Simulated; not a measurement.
# Density-of-states calculation, with input and output: Gd2SO2 (part 1 of 2)

The run: density-of-states calculation of Gd2SO2 (P-3m1, 5 atoms in the cell). Method and program: DFT PBE+U, spin-orbit coupling, plane waves, PAW, Ueff = 6 eV on Gd f.

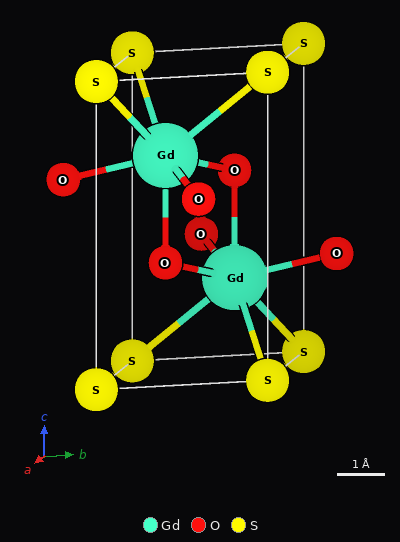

*The structure as given in the input (ball-and-stick view of the cell of the calculation, seen slightly off an axis; bonded neighbours outside the cell are drawn too). An atom can appear more than once, as a periodic image.*

Results in brief

```csv
quantity,value
outcome,converged
space group (tolerance 0.01 Å),P-3m1 (164)
electrons treated,54
free energy,−20731.9345 eV
Fermi energy,12.091 eV
gap on the k-point mesh,2.65 eV
net moment of the cell,13.90 μB
integrated absolute moment,14.12 μB
pressure,−0.07 GPa
largest force (length of the vector),0.002 eV/Å
hardware,"4 threads of Arm Neoverse V2, 24 GiB of memory available, shared host"
wall time,18 s (CPU time 71 s)
peak memory,1.2 GiB
```

The program warns: the SCF threshold is looser than advised for the printed stress.

Input
```yaml
crystal:
  lattice:
    - [3.8784088049, 0.0, 0.0]
    - [-1.9392044024, 3.3588005513, 0.0]
    - [0.0, 0.0, 6.7088700539]
  atoms:
    - { symbol: Gd, position: [0.3333333333, 0.6666666667, 0.2812090933], spin: 7.0, spin_axis: [0.0, 0.0, 1.0] }
    - { symbol: Gd, position: [0.6666666667, 0.3333333333, 0.7187909067], spin: 7.0, spin_axis: [0.0, 0.0, 1.0] }
    - { symbol: O, position: [0.3333333333, 0.6666666667, 0.6294513057] }
    - { symbol: O, position: [0.6666666667, 0.3333333333, 0.3705486943] }
    - { symbol: S, position: [0.0, 0.0, 0.0] }
basis:
  ecutwfc: 420
  ecutrho_ratio: 4
kpoints:
  mp_grid: { grid: [6, 6, 4] }
hamiltonian:
  xc: pbe
  hubbard: { sites: [{ species: Gd, l: f, u_eff: 6.0 }] }
scf:
  occupations: { method: gaussian, width: 0.05 }
  lower_state_search: "off"
output:
  forces: true
  stress: true
  eigenvalues: true
  populations: true
  hubbard: { sites: [{ species: Gd, l: f }] }
  dos: { projected: true, de: 0.02 }
  write_density: true
  write_potential: true
  elf: true
  volumetric_format: npy
magnetization:
  noncollinear: true
  spin_orbit: true
checkpoint:
  read: start.run
  write: ck
  compress: false
  write_wavefunctions: false
  write_every: 100000
```

Launch command:
```bash
dft run input.yaml --threads 4 --pin off --max-ram 7168MiB --backend cpu --events-out ev --progress --plain --runs-dir out
```

The program's output
```
Warning: output.stress: scf.convergence.dr2_threshold = 1e-7 eV (the SCF's general default) is looser than the 5e-10 eV advised for a printed stress (1e-10 eV for each atom of the cell: 5). What an SCF threshold leaves in a stress goes as its square root, and in the free energy as the threshold itself, and one threshold admits the most on a small cell: of the crystals measured, under no hybrid functional and no lock of the moments, on runs that ended without the residual-converged pass, on stresses that held no estimate of that error, the worst erred by over 100 MPa in a component at 1e-7 eV an atom and by under 5 at 1e-10. Set scf.convergence.dr2_threshold to 5e-10 eV or tighter. The threshold is an SCF's pass mark: one that does not reach it within its budget of iterations ends unconverged, or closes short of it on a stop that the run arms, and scf.convergence.dr2_threshold's page says what that costs each kind of run
Gd: projections on atomic orbitals take those of the free atom [Kr 4d10] 4f7 5s2 5p6 5d1 6s2, of charge +0.00 (hamiltonian.pseudopotentials.projection_atoms); the dataset's partial waves leave at most 3.2e-4 of an orbital's norm unspanned inside its sphere
O: projections on atomic orbitals take those of the free atom [He] 2s2 2p4, of charge +0.00 (hamiltonian.pseudopotentials.projection_atoms); the dataset's partial waves leave at most 1.5e-11 of an orbital's norm unspanned inside its sphere
S: projections on atomic orbitals take those of the free atom [Ne] 3s2 3p4, of charge +0.00 (hamiltonian.pseudopotentials.projection_atoms); the dataset's partial waves leave at most 1.5e-11 of an orbital's norm unspanned inside its sphere
band count auto-derived: 78 (N_el = 54.0; filled up to band 54; 66 by the electrons, moments and atoms)
Engine: dft, aarch64-unknown-linux-gnu
Pseudopotentials: kind: paw_fr
Pseudopotential: Gd, paw_fr, valence charge 18, recommended cutoff 420 eV (normal), Gd.paw#standard-fr
Pseudopotential: O, paw_fr, valence charge 6, recommended cutoff 420 eV (normal), O.paw#standard-fr
Pseudopotential: S, paw_fr, valence charge 6, recommended cutoff 420 eV (normal), S.paw#standard-fr
Functional definition: PBE
  parameter kappa = 0.804
  parameter beta = 0.06672455060314922
  exchange = pbe_x(kappa = kappa, mu = beta*pi^2/3)
  correlation = pbe_c(beta = beta)
Crystal: 5 atoms, lattice volume = 87.395 Å³
Basis set: ecut = 420 eV, 1727 PW (Γ), exchange–correlation on 54×54×90 points (8 copies of the dense FFT grid, shifted against one another)
Bands: 78, of which v1, the nominal top of the filled ones, is band 54 counted from 1 (53 counted from 0)
Symmetry: 6 space group operations + 6 with time reversal
Magnetic group: BNS 164.89 (UNI 1319), of the structure as read, at distance tolerance 4.4e-5 Å
k-points: 24 of 144 (time reversal used)
Projection manifold: j_resolved (fully-relativistic pseudo-atomic orbitals)
Non-local potential: Gd, projectors of the file, l = 0: 3, l = 1: 4, l = 2: 4, l = 3: 6
Non-local potential: O, projectors of the file, l = 0: 2, l = 1: 4, l = 2: 2
Non-local potential: S, projectors of the file, l = 0: 2, l = 1: 4, l = 2: 4
PAW form: soft (Blöchl's): semilocal exchange-correlation on the pseudo side does not see the compensation charge
PAW one-centre angular grid: Gd, 590 points (default); XC on 64 Gauss nodes
PAW one-centre angular grid: O, 110 points (default); XC on 64 Gauss nodes
PAW one-centre angular grid: S, 110 points (default); XC on 64 Gauss nodes
Initial density: read from a saved state, or passed on in memory by an earlier SCF of this step, an earlier step, the calling program or the single point that the run made first
Stability of the state it starts from, as read at its close in the noncollinear treatment: not read negative (Ritz values of 1 − χ₀K, real part plus size of imaginary part, from 0.37 to 0.58, by the mixing steps of its first SCF, on fewer bands, under the symmetry group of the SCF that read it)
Starting moments: Σ|m| = 14 μB on 2 of 5 sites; this step starts from the density that it was given
Initial wavefunctions: pseudopotential atomic-orbital guess
Functional: x = pbe(κ = 0.804, μ = 0.2195149727645171), c = pbe(β = 0.06672455060314922)
iter 1 solved again at ethr=8.78e-8 eV; its pass at ethr=3.10e-3 eV (dr2=4.74e-5 eV) is discarded
SCF iter   1: F=—  HF=-20731.934494 eV  |F-HF|=—  |Δ(HF+E_count)|=         —  Δρ=2.19e-4  dr2=7.32e-5  dr2_m=2.78e-7  ethr=8.78e-8  |M|=1.39e1 ∫|m|=1.41e1 μB  |m|>n=0.0e0 m-floor=0.0e0 τ_xc=6.3e-4 mc-row=0.0e0  β_m=0.30  ⟨swp⟩=4.0  Hψ=14710  notcnv=0
preconditioner: auto → Resta (q_TF=auto, 2.518 Å⁻¹)  ε∞=4.9  [insulator: Δε(μ)=2.646 eV  Ē_g=14.189 eV  σ=0.050 eV  W_gap=1.00  n_scr=22 (ndim 8)  ℏωp=28.1 eV  f_vac=0.026  D(μ)=0.00/eV (n_scr^D=0)  ε∞_Penn≈4.9]
spin=Noncollinear: Resta preconditioning applied to the charge; magnetization (m_x, m_y, m_z) channels mix plain (no charge-response kernel on spin).
SCF iter   2: F=—  HF=-20731.934481 eV  |F-HF|=—  |Δ(HF+E_count)|=   1.25e-5  Δρ=1.36e-4  dr2=2.88e-5  dr2_m=1.57e-7  ethr=8.78e-8  |M|=1.39e1 ∫|m|=1.41e1 μB  |m|>n=0.0e0 m-floor=0.0e0 τ_xc=6.3e-4 mc-row=0.0e0  β_m=0.53  ⟨swp⟩=2.0  Hψ=2566  notcnv=0
SCF iter   3: F=—  HF=-20731.934475 eV  |F-HF|=—  |Δ(HF+E_count)|=   6.00e-6  Δρ=4.21e-5  dr2=1.61e-6  dr2_m=1.96e-8  ethr=5.33e-8  |M|=1.39e1 ∫|m|=1.41e1 μB  |m|>n=0.0e0 m-floor=0.0e0 τ_xc=6.3e-4 mc-row=0.0e0  β_m=0.55  ⟨swp⟩=2.0  Hψ=2686  notcnv=0
SCF iter   4: F=—  HF=-20731.934475 eV  |F-HF|=—  |Δ(HF+E_count)|=   1.67e-7  Δρ=2.12e-5  dr2=3.95e-7  dr2_m=4.02e-9  ethr=2.99e-9  |M|=1.39e1 ∫|m|=1.41e1 μB  |m|>n=0.0e0 m-floor=0.0e0 τ_xc=6.3e-4 mc-row=0.0e0  β_m=0.74  ⟨swp⟩=2.0  Hψ=2382  notcnv=0
SCF iter   5: F=-20731.934475 eV  HF=-20731.934475 eV  |F-HF|=3.11e-9  |Δ(HF+E_count)|=   1.97e-7  Δρ=3.43e-6  dr2=1.50e-8  dr2_m=3.73e-10  ethr=1.85e-10  |M|=1.39e1 ∫|m|=1.41e1 μB  |m|>n=0.0e0 m-floor=0.0e0 τ_xc=6.3e-4 mc-row=0.0e0  ⟨swp⟩=12.2  Hψ=14321  notcnv=0
SCF 1 converged in 5 iterations: F = -20731.934475 eV  dr2 = 1.50e-8
  greatest PAW one-centre occupation: 0.988 electrons in one spin orbital (limit 2), on the Gd atom at site 1 (counted from 0), in its partial waves of l = 0
```

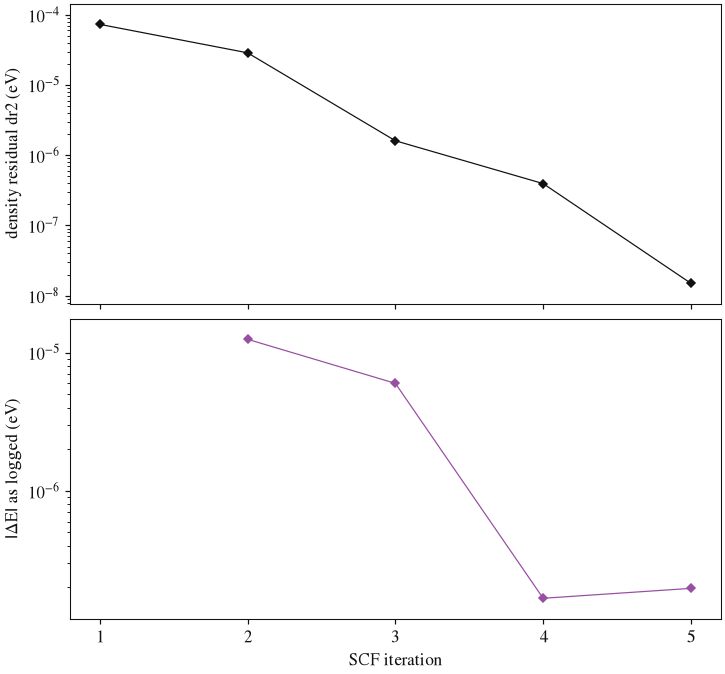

*Convergence of the self-consistent field: density residual dr2 and size of the energy change against the SCF iteration.*

The residual falls at every step.

```
SCF converged after 5 iterations
Magnetization: |M| = 13.8992 μB,  M = (+0.0000, +0.0000, +13.8992) μB
Absolute magnetization: 14.1250 μB (∫|m|, with the PAW one-centre terms)
  site 0: m = (+0.0000, +0.0000, +6.8116) μB, |m| = 6.8116 μB  (R = 0.96 Å)
  site 1: m = (+0.0000, +0.0000, +6.8116) μB, |m| = 6.8116 μB  (R = 0.96 Å)
  site 2: m = (-0.0000, -0.0000, -0.0360) μB, |m| = 0.0360 μB  (R = 0.96 Å)
  site 3: m = (-0.0000, -0.0000, -0.0360) μB, |m| = 0.0360 μB  (R = 0.96 Å)
  site 4: m = (-0.0000, -0.0000, -0.0329) μB, |m| = 0.0329 μB  (R = 1.21 Å)
Free energy (F): -20731.934475 eV
Harris-Foulkes:  -20731.934475 eV  (|F-HF|=3.11e-9)
Internal energy: -20731.934475 eV  (E = F + TS)
E sigma→0 (E₀):  -20731.934475 eV
Fermi energy:    12.091062 eV
--- Per-component energies (eV) ---
  E_band       = -41.878031
  E_kinetic    = 1268.834903
  E_local      = -5119.434425  (includes V_loc(G=0)·N_el)
  E_nonlocal   = 694.494050
  E_hartree    = 2111.960641
  E_xc         = -716.485202
  E_vxc        = -788.569109  (∫ρ·V_xc dr)
  E_hubbard    = 0.284793  (on-site DFT+U / exact-exchange correction)
  E_vhub       = -41.662158  (the Hubbard potential's part of the band-sum identity)
  E_paw        = -13830.975393  (= ΣΔE_a)
  E_vpaw       = -279.472841  (= ΣTr[D̂ρ^β])
  E_aug_tail   = 0.004891  (compensation charges beyond the density's cutoff)
  E_ewald      = -5140.618733
  E_smearing   = -0.000000  (= −TS)
  E_closure    = 0.000000  (closes the sum)
  Σ components = -20731.934475   (vs F -20731.934475, Δ=0.00e0)
--- Hubbard shell moments (per corrected site; Tr N, ν in electrons; μ in μ_B) ---
  shell 0: Tr N=7.0386  μ_S=(-0.0000, +0.0000, +6.9065)  μ_L=(+0.0000, -0.0000, +0.0249)  μ=(+0.0000, +0.0000, +6.9314)  ν=0.2126 along (-0.000, -0.000, +1.000)
  shell 1: Tr N=7.0386  μ_S=(-0.0000, +0.0000, +6.9065)  μ_L=(+0.0000, -0.0000, +0.0249)  μ=(+0.0000, +0.0000, +6.9314)  ν=0.2126 along (-0.000, -0.000, +1.000)
--- Forces (eV/Å), atoms counted from 1 ---
  atom   1  Gd     0.00000000    -0.00000000     0.00193736
  atom   2  Gd    -0.00000000     0.00000000    -0.00193736
  atom   3  O      0.00000000    -0.00000000    -0.00036003
  atom   4  O      0.00000000     0.00000000     0.00036003
  atom   5  S      0.00000000    -0.00000000     0.00000000
  max |Σ_I F_I| component: 9.26e-18 eV/Å
--- Stress (GPa, compression-positive) ---
       -0.078763      -0.000000       0.000000
        0.000000      -0.078763      -0.000000
        0.000000      -0.000000      -0.058952
  P = ⅓ Tr σ = -0.0722 GPa (-0.722 kbar)
--- Band table (eV; the first three rows and the last of 24) ---
```
